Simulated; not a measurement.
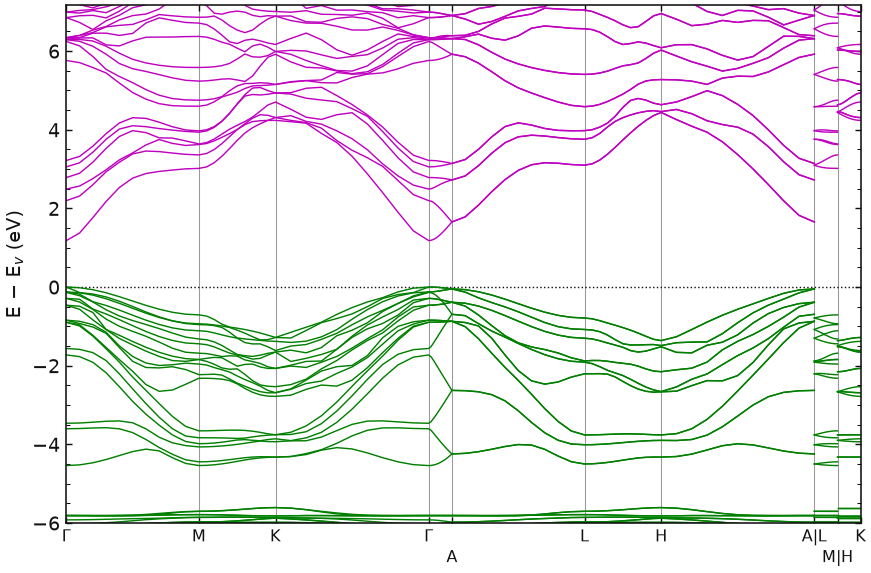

Band structure. Energies are counted from the top of the valence band.

What lattice type does the k path imply?

Answer. A hexagonal (primitive) lattice: the path Γ–M–K–Γ–A–L–H–A|L–M|H–K runs through the special points of its Brillouin zone.

Structure: ZnCd$_{2}$S$_{3}$, space group P6_3mc (No. 186), 12 atoms in the cell.

DFT PBE, scalar-relativistic, plane waves, PAW, no spin polarisation, 12×12×2 k mesh, Gaussian smearing of 0.02 eV.

Metal, semiconductor or insulator, and what is the gap?

Answer. The material is gapped. The gap along this path is 1.18 eV and direct: both edges lie at Γ.

How many bands meet at the valence-band top?

Answer. Two bands meet at the valence-band top at Γ: it is doubly degenerate (spin aside). The next level lies only 0.12 eV lower.

How much do the top valence band and the lowest conduction band disperse along the path?

Answer. The top valence band spans 1.4 eV and the lowest conduction band 3.3 eV.

What are the direct gaps at L, M and A?

Answer. The direct gaps are 3.89 eV at L, 3.73 eV at M and 1.70 eV at A.

The structure is an invented one, so it need not be a known or stable phase.

The PBE single point behind this (12 atoms in its input) took 3.1 min on one thread of AMD EPYC 9R45 (Zen 5), with a peak memory of 1.7 GiB. Command: `dft run input.yaml --threads 1 --pin off --max-ram 2560MiB --backend cpu --events-out ev --progress --plain --runs-dir out`. The host was shared, so the time is rough. The program was a development build.
